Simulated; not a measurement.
**Cu(111) / 3.5 Å vacuum / Zn(0001) under bias**

Do two unlike metals across vacuum rectify? Test case: Cu(111) / 3.5 Å vacuum / Zn(0001).

Calculated with an electronic-structure code; plane-wave DFT, PBEsol, PAW files; density and current solved under bias between two reservoirs (Landauer), atoms on ideal sites; PAW set soft_1.

### Step 1. Set-up

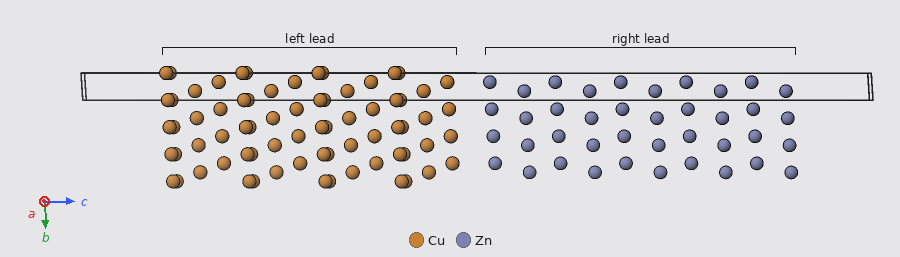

Start, viewed from the side, with the c axis across the page; copper orange, zinc blue. 1×4×1 cells are drawn. Some periodic images of atoms are drawn too.

The cell holds 22 atoms: 12 Cu and 10 Zn. Cell: a = 2.556 Å, b = 2.556 Å, c = 64.651 Å, α = 90.0°, β = 90.0°, γ = 120.0°. It derives from Cu and Zn. Regions: left lead, 12 atoms (12 Cu); right lead, 10 atoms (10 Zn). Vacuum lies along c.

### Step 2. The bias sweep

The density is solved on a 9×9 mesh with one point along the slab's normal, since vacuum closes the cell; the transmission takes a finer 26×26 mesh, because tunnelling weighs small parts of the zone. The current is taken at 300 K, and the energy step of 0.036 eV resolves that Fermi function; the density is filled with the wider smearing of 0.1 eV, which the coarser mesh needs. The outer part of each lead acts as a reservoir. Both signs of the bias are run because the two electrodes differ.

input.yaml reads:

```yaml
crystal:
  lattice:
    - [2.5561627297, 0.0, 0.0]
    - [-1.2780813649, 2.2137018601, 0.0]
    - [0.0, 0.0, 64.6505559986]
  atoms:
    - { symbol: Cu, position: [0.0, 0.0, 0.1082743975] }
    - { symbol: Cu, position: [0.3333333333, 0.6666666667, 0.1405571536] }
    - { symbol: Cu, position: [0.6666666667, 0.3333333333, 0.1728399097] }
    - { symbol: Cu, position: [0.0, 0.0, 0.2051226657] }
    - { symbol: Cu, position: [0.3333333333, 0.6666666667, 0.2374054218] }
    - { symbol: Cu, position: [0.6666666667, 0.3333333333, 0.2696881779] }
    - { symbol: Cu, position: [0.0, 0.0, 0.3019709339] }
    - { symbol: Cu, position: [0.3333333333, 0.6666666667, 0.33425369] }
    - { symbol: Cu, position: [0.6666666667, 0.3333333333, 0.3665364461] }
    - { symbol: Cu, position: [0.0, 0.0, 0.3988192022] }
    - { symbol: Cu, position: [0.3333333333, 0.6666666667, 0.4311019582] }
    - { symbol: Cu, position: [0.6666666667, 0.3333333333, 0.4633847143] }
    - { symbol: Zn, position: [0.6666666667, 0.3333333333, 0.5175219131] }
    - { symbol: Zn, position: [0.3333333333, 0.6666666667, 0.5591001008] }
    - { symbol: Zn, position: [0.6666666667, 0.3333333333, 0.6006782885] }
    - { symbol: Zn, position: [0.3333333333, 0.6666666667, 0.6422564762] }
    - { symbol: Zn, position: [0.6666666667, 0.3333333333, 0.6838346639] }
    - { symbol: Zn, position: [0.3333333333, 0.6666666667, 0.7254128516] }
    - { symbol: Zn, position: [0.6666666667, 0.3333333333, 0.7669910393] }
    - { symbol: Zn, position: [0.3333333333, 0.6666666667, 0.8085692271] }
    - { symbol: Zn, position: [0.6666666667, 0.3333333333, 0.8501474148] }
    - { symbol: Zn, position: [0.3333333333, 0.6666666667, 0.8917256025] }
kpoints:
  mp_grid: { grid: [9, 9, 1] }
hamiltonian:
  xc: pbesol
  pseudopotentials: { kind: paw, paw: { folder: soft_1 }, xc_functional: pbe }
scf:
  occupations: { method: fermi_dirac, width: 0.1 }
  max_iter: 80
output:
  current_voltage:
    leads: [[5, 6], [16, 18]]
    bias: [0.3, -0.3, 0.6, -0.6]
    kmesh: [26, 26]
    de: 0.036
    electrode_ends: [11, 12]
  write_potential: true
  write_density: true
  volumetric_format: npy
  elf: true
```

Started as:

```
> dft run input.yaml --threads 4 --pin off --max-ram 15360MiB --backend cpu --events-out ev --progress --plain --runs-dir out
```

Numbers of over 12 decimals in the logs are rounded to 6 here.

The log of the run:

```text
Engine: dft, aarch64-unknown-linux-gnu
Pseudopotentials: kind: paw
Pseudopotential: Cu, paw, valence charge 19, recommended cutoff 420 eV (normal), soft_1/Cu.paw
Pseudopotential: Zn, paw, valence charge 12, recommended cutoff 420 eV (normal), soft_1/Zn.paw
Functional definition: PBEsol
  exchange = pbesol_x
  correlation = pbesol_c
Crystal: 22 atoms, lattice volume = 365.830 Å³
Basis set: ecut = 420 eV, 7315 PW (Γ)
Bands: 209, of which v1, the nominal top of the filled ones, is band 174 counted from 1 (173 counted from 0)
Symmetry: 6 space group operations
Space group: P3m1 (ITA 156), of the structure as read, at distance tolerance 7.2e-5 Å
k-points: 12 of 81 (time reversal used)
Non-local potential: Cu, projectors of the file, l = 0: 3, l = 1: 2, l = 2: 3, l = 3: 1
Non-local potential: Zn, projectors of the file, l = 0: 2, l = 1: 2, l = 2: 3, l = 3: 1
PAW form: soft (Blöchl's): semilocal exchange-correlation on the pseudo side does not see the compensation charge
PAW frozen core: Cu, regenerated for the run's functional, and the local potential with it (the file was generated under x = pbe(κ = 0.804, μ = 0.219515), c = pbe(β = 0.066725))
PAW frozen core: Zn, regenerated for the run's functional, and the local potential with it (the file was generated under x = pbe(κ = 0.804, μ = 0.219515), c = pbe(β = 0.066725))
PAW one-centre angular grid: Cu, 590 points (default); XC on 64 Gauss nodes
PAW one-centre angular grid: Zn, 590 points (default); XC on 64 Gauss nodes
Initial density: superposition of atomic densities (neutral atoms: chi_scale 0, normalization atom)
Initial wavefunctions: pseudopotential atomic-orbital guess
Functional: x = pbesol(κ = 0.804, μ = 0.123457), c = pbesol(β = 0.046)
SCF iter   1: F=—  HF=-111887.176160 eV  |F-HF|=—  |Δ(HF+E_count)|=         —  Δρ=1.88e-1  dr2=7.98e1  ethr=3.10e-3  ⟨swp⟩=6.6  Hψ=10916  notcnv=0  defer=131
preconditioner: auto → LDOS  [metal: Δε(μ)=0.100 eV  Ē_g=9.494 eV  σ=0.100 eV  W_gap=0.23  n_scr=54 (ndim 8)  ℏωp=30.8 eV  f_vac=0.183  D(μ)=6.93/eV (n_scr^D=38)  β→1.0]
SCF iter   2: F=—  HF=-111987.850968 eV  |F-HF|=—  |Δ(HF+E_count)|=    1.01e2  Δρ=3.76e-1  dr2=4.02e3  ethr=3.10e-3  ⟨swp⟩=4.0  Hψ=8187  notcnv=0  defer=214  recentre
SCF iter   3: F=—  HF=-111875.694973 eV  |F-HF|=—  |Δ(HF+E_count)|=    1.12e2  Δρ=5.16e-2  dr2=2.93e2  ethr=3.10e-3  ⟨swp⟩=3.7  Hψ=6411  notcnv=0  defer=231
SCF iter   4: F=—  HF=-111873.357938 eV  |F-HF|=—  |Δ(HF+E_count)|=    2.34e0  Δρ=2.41e-2  dr2=1.78e0  ethr=3.10e-3  ⟨swp⟩=2.1  Hψ=3864  notcnv=0  defer=237
SCF iter   5: F=—  HF=-111873.122952 eV  |F-HF|=—  |Δ(HF+E_count)|=   2.35e-1  Δρ=5.55e-3  dr2=4.35e-1  ethr=5.11e-4  ⟨swp⟩=2.4  Hψ=4010  notcnv=0  defer=211
[...]
bias -0.6 V, iteration  8: dr2 3.16e-6 eV, mean Fermi level 9.8246 eV
bias -0.6 V, iteration  9: dr2 9.22e-7 eV, mean Fermi level 9.8246 eV
bias -0.6 V, iteration 10: dr2 1.01e-8 eV, mean Fermi level 9.8246 eV
transmission: 245 of 2450 steps passed
transmission: 490 of 2450 steps passed
[...]
transmission: 2520 of 2520 steps passed
WARN: The output density's exchange-correlation potential varies sharply where the density is thin. Do not read a vacuum level from v_tot or v_xc, or from such a field of the output density. On a cell that repeats whose density bears no net charge and no dipole along the vacuum's axis use v_es (v_loc + v_h of the components); under efield.dipole_correction with no amplitude use v_es + v_field, which holds any externa [...]
SCF converged after 15 iterations
Free energy (F): -111873.103834 eV
Harris-Foulkes:  -111873.103834 eV  (|F-HF|=4.97e-8)
Internal energy: -111872.948092 eV  (E = F + TS)
E sigma→0 (E₀):  -111873.025963 eV
Entropy (-TS):   -0.155742 eV (-7.079 meV/atom)
Fermi energy:    9.812090 eV
--- Per-component energies (eV) ---
  E_band       = -5516.656638
  E_kinetic    = 4621.284580
  E_local      = -1467495.662793  (includes V_loc(G=0)·N_el)
  E_nonlocal   = 18870.954515
  E_hartree    = 726552.715919
  E_xc         = -1603.142862
  E_vxc        = -1583.457566  (∫ρ·V_xc dr)
  E_paw        = -39920.400164  (= ΣΔE_a)
  E_vpaw       = -13035.132499  (= ΣTr[D̂ρ^β])
  E_aug_tail   = 0.009241  (compensation charges beyond the density's cutoff)
  E_ewald      = 647090.845481
  E_core_change = 10.447990  (= ΣΔE_core)
  E_smearing   = -0.155742  (= −TS)
  E_closure    = -0.000000  (closes the sum)
  Σ components = -111873.103834   (vs F -111873.103834, Δ=0.00e0)
--- Band table (eV; the first three rows and the last of 12) ---
  k-point 0: bands = [... 170 lower, 7.9456, 7.9456, 8.0501, 8.0501, 8.1397, 8.1397, 8.1529, 8.2235, ... 31 higher]
  k-point 1: bands = [... 170 lower, 7.9128, 7.9526, 8.0287, 8.0574, 8.1485, 8.1741, 8.2273, 8.2353, ... 31 higher]
  k-point 2: bands = [... 170 lower, 8.0687, 8.1643, 8.2358, 8.2448, 8.2654, 8.3918, 8.6941, 9.0679, ... 31 higher]
  k-point 11: bands = [... 170 lower, 11.8261, 11.8457, 12.0217, 12.4904, 12.9841, 13.0058, 13.0106, 13.0109, ... 31 higher]
--- Current–voltage curve ---
  leads      : [5, 6] from 7.00 to 29.96 and [16, 18] from 33.46 to 57.65 Å, reservoirs outside 21.61 and 42.26
  electrodes : end at 29.96 and 33.46 Å
  density    : 228 bands, filled at a thermal energy of 1.000e-1 eV; current at 300 K
  bias (V)   current (A)   every other point   every other energy   edges, levels   drop (V)   electrons moved   misfit (meV)   iterations
        +0      0.0000e0            0.0000e0             0.0000e0        0.0000e0     +0.000            0.00e0          101.6   9
      +0.3     5.6008e-6           5.1944e-6            5.6007e-6      3.0913e-11     +0.210           3.24e-3           87.4   10
      -0.3    -5.3818e-6          -5.1645e-6           -5.3820e-6      4.0006e-11     -0.222          -2.98e-3          122.4   9
      +0.6     1.1353e-5           1.0850e-5            1.1353e-5       1.3371e-9     +0.421           6.70e-3          100.5   10
      -0.6    -1.0738e-5          -1.0793e-5           -1.0738e-5      2.0570e-10     -0.446          -5.69e-3          132.9   10
  At 0 V the conductance is 1.8501e-5 S, 3.2695e14 S/m².
```

The job ended after 13 min (4 threads of Arm Neoverse V1, shared host; peak memory 2.6 GiB).

Numbers from this step:

```yaml
free_energy: -111873.1038 eV
energy_at_zero_smearing: -111873.0260 eV
fermi_energy: 9.812 eV
conductance_at_0_v: 3.27e14 S/m²
conductance_at_0_v_per_cell: 0.2388 G₀
current_at_0p3_v: 5.60e-6 A
voltage_drop_at_0p3_v: 0.2102 V
current_at_minus_0p3_v: -5.38e-6 A
voltage_drop_at_minus_0p3_v: -0.2220 V
current_at_0p6_v: 1.14e-5 A
voltage_drop_at_0p6_v: 0.4206 V
current_at_minus_0p6_v: -1.07e-5 A
voltage_drop_at_minus_0p6_v: -0.4459 V
cell_area: 5.659 Å²
i_v_at_the_lowest_positive_bias_per_cell: 0.2410 G₀
```

Cell area 5.659 Å². The current through one cell, I by bias:

| bias (V) | current through one cell, I (μA) |
| --- | --- |
| -0.600 | -10.7 |
| -0.300 | -5.38 |
| 0.000 | 0 |
| 0.300 | 5.60 |
| 0.600 | 11.4 |

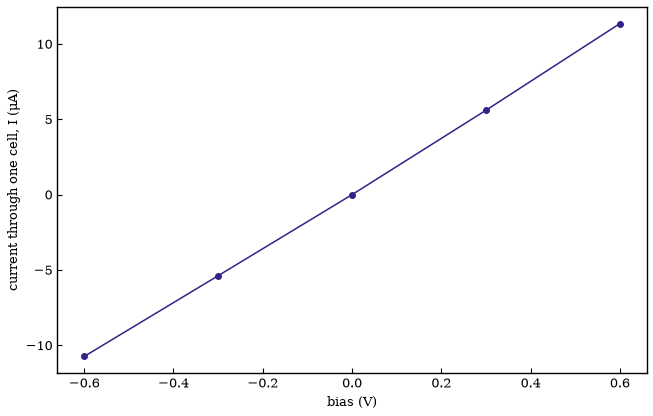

Current through one cell, I against bias.

Curves for up to five of the biases; the window between the two Fermi levels is ±V/2. Transmission per spin, zone mean against energy, zero at the mean Fermi level; read off at these points:

| energy (eV) | 0 V | 0.3 V | -0.3 V | 0.6 V | -0.6 V |
| --- | --- | --- | --- | --- | --- |
| -0.576 | - | - | - | 0.209 | 0.226 |
| -0.468 | - | - | - | 0.218 | 0.225 |
| -0.360 | - | 0.220 | 0.225 | 0.224 | 0.227 |
| -0.252 | 0.221 | 0.224 | 0.225 | 0.232 | 0.232 |
| -0.144 | 0.229 | 0.234 | 0.229 | 0.236 | 0.222 |
| -0.036 | 0.241 | 0.239 | 0.226 | 0.239 | 0.227 |
| 0.000 | 0.239 | 0.242 | 0.229 | 0.243 | 0.228 |
| 0.036 | 0.239 | 0.244 | 0.235 | 0.247 | 0.227 |
| 0.144 | 0.240 | 0.249 | 0.236 | 0.255 | 0.241 |
| 0.252 | 0.247 | 0.249 | 0.242 | 0.258 | 0.241 |
| 0.360 | - | 0.254 | 0.251 | 0.261 | 0.239 |
| 0.468 | - | - | - | 0.268 | 0.240 |
| 0.576 | - | - | - | 0.277 | 0.247 |

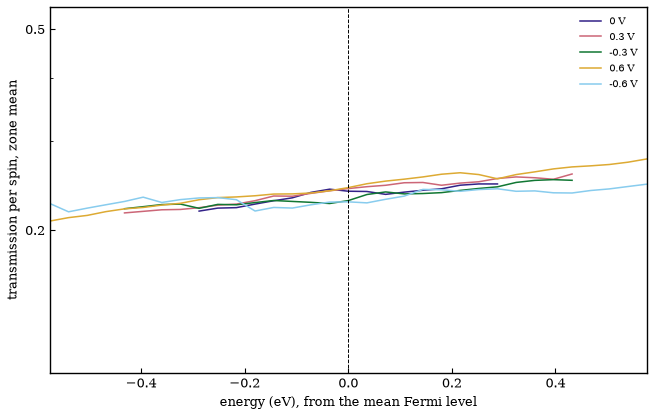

Transmission per spin, zone mean, plotted against energy.

Table of open channels of the leads at 0 V, zone mean by energy, zero at the Fermi level:

| energy (eV) | channels left | channels right |
| --- | --- | --- |
| -0.288 | 0.786 | 0.623 |
| -0.252 | 0.786 | 0.605 |
| -0.216 | 0.786 | 0.596 |
| -0.180 | 0.786 | 0.605 |
| -0.144 | 0.786 | 0.605 |
| -0.108 | 0.786 | 0.605 |
| -0.072 | 0.803 | 0.587 |
| -0.036 | 0.803 | 0.570 |
| 0.000 | 0.803 | 0.552 |
| 0.036 | 0.803 | 0.552 |
| 0.072 | 0.786 | 0.552 |
| 0.108 | 0.786 | 0.552 |
| 0.144 | 0.803 | 0.552 |
| 0.180 | 0.803 | 0.552 |
| 0.216 | 0.803 | 0.561 |
| 0.252 | 0.848 | 0.570 |
| 0.288 | 0.839 | 0.552 |

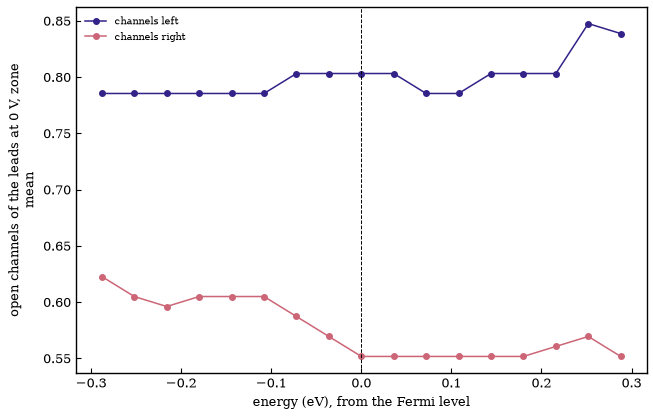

Open channels of the leads at 0 V, zone mean, plotted against energy.

Hartree potential energy less that at 0 V, planar mean against z:

| z (Å) | 0.3 V (eV) | -0.3 V (eV) | 0.6 V (eV) | -0.6 V (eV) |
| --- | --- | --- | --- | --- |
| 0 | -0.00906 | 0.00388 | -0.0168 | 0.00421 |
| 10 | 0.143 | -0.143 | 0.286 | -0.282 |
| 20 | 0.111 | -0.118 | 0.220 | -0.235 |
| 30 | 0.108 | -0.110 | 0.219 | -0.211 |
| 40 | -0.0855 | 0.0901 | -0.172 | 0.187 |
| 50 | -0.131 | 0.134 | -0.263 | 0.261 |
| 60 | -0.135 | 0.135 | -0.265 | 0.253 |

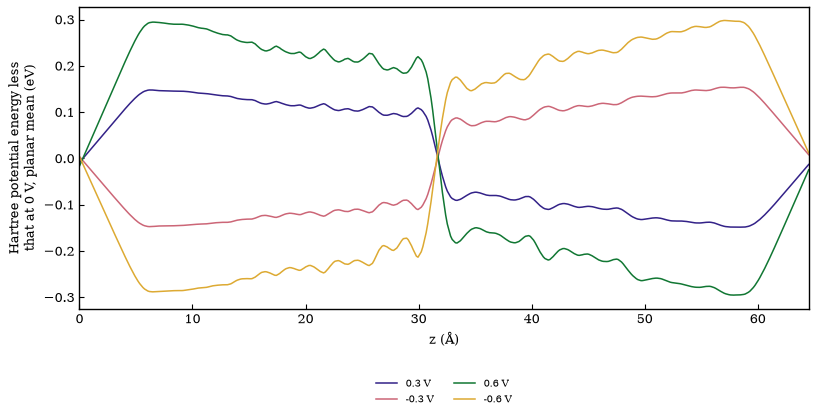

Hartree potential energy less that at 0 V, planar mean against z.

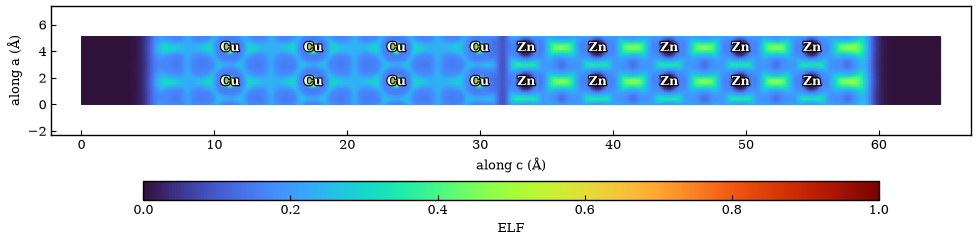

ELF in the ca plane at fractional y = 0.333, with atoms of Cu and Zn within 0.2 Å of it. It is the smooth field of the valence electrons, not physical close to the nuclei.

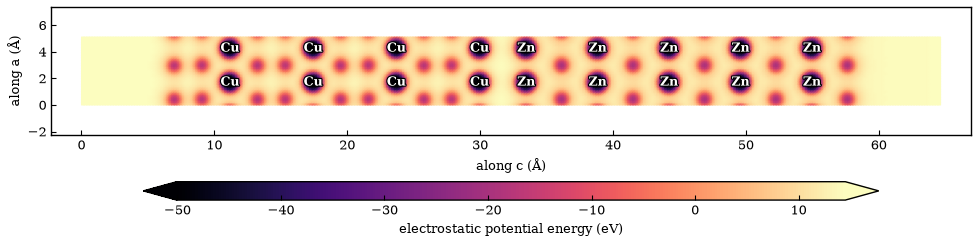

Electrostatic potential energy in the ca plane at fractional y = 0.333, with atoms of Cu and Zn within 0.2 Å of it. With pseudopotentials it is smooth inside the atoms' cores, unlike the true potential.

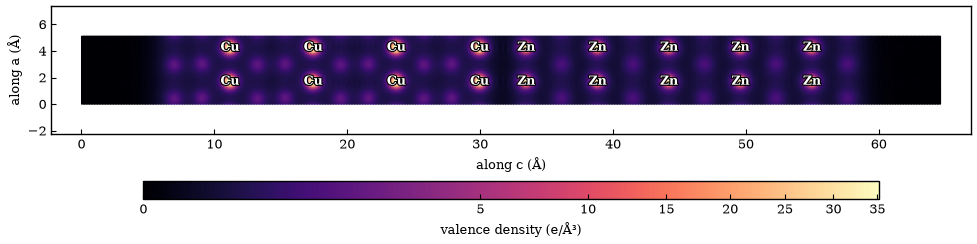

Valence density in the ca plane at fractional y = 0.333, with atoms of Cu and Zn within 0.2 Å of it. It is the smooth field of the valence electrons, not physical close to the nuclei. The colour scale is stretched toward low values.

The biased cycles converged, and the potential of a lead differs from one period to the next by at most 133 meV, more than the few hundredths of an eV wanted.

By hand: at 0.6 V the transmission averages 0.244 per spin between −V/2 and V/2, so I ≈ G0 T V = 7.748×10⁻⁵ S × 0.244 × 0.6 V = 1.1e-5 A, against 1.1e-5 A from the program's sum.

### Step 3. Slope of the curve

This step: plane-wave DFT, PBEsol, PAW files; density and current solved under bias between two reservoirs (Landauer), differences of the sweep; PAW set soft_1.

The dI/dV by differences by bias:

| bias (V) | dI/dV by differences (G0 a cell) |
| --- | --- |
| -0.450 | 0.230 |
| -0.150 | 0.232 |
| 0.150 | 0.241 |
| 0.450 | 0.247 |

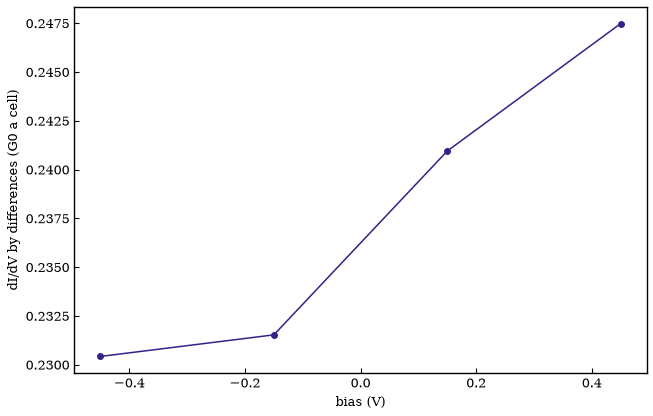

dI/dV by differences, plotted against bias.

Rectification, by row:

| \|V\| (V) | I(+V) / \|I(-V)\| |
| --- | --- |
| 0.3 | 1.041 |
| 0.6 | 1.057 |

### Step 4. What came out

| Quantity | Value |
| --- | --- |
| conductance at 0 V | 3.3e14 S/m² |
| current density at -0.6 V | -1.90e14 A/m² |
| current density at -0.3 V | -9.51e13 A/m² |
| current density at 0.3 V | 9.90e13 A/m² |
| current density at 0.6 V | 2.01e14 A/m² |
| voltage drop at 0.6 V | 0.421 V |

In words: The junction passes 2.0e14 A/m² at 0.6 V and has a conductance of 3.3e14 S/m² at 0 V. With 0.24 G0 per surface cell the junction lies between tunnelling and contact. 70.1 % of the bias falls between the cuts in the two leads at 0.6 V, the rest at the reservoirs. From 0.3 to 0.6 V in size, I/V changes by a factor of 1.0 on the positive branch (near linear) and 1.00 on the negative one (near linear). At ±0.6 V the two directions differ by 5.7 % (0.53 % on the half mesh), too little to show a rectification. The leads' potential fails to repeat by up to 133 meV, more than the few hundredths of an eV wanted. On every other k-point the current differs by up to 7.3 % (at 0.3 V), a sign, though no proof, that the mesh serves. Zn(0001) is compressed by 4.1 % in plane to fit Cu(111), at its own atomic volume.

[Logs are printed without paths, hosts, clocks, repeated set-up lines and the standing remarks that a program may print on its own settings, such as how far it seeks lower states.]

[Hosts, paths, dates, database ids (printed as entryN), source tags and the programs' standing remarks are cut or masked in the printed files.]
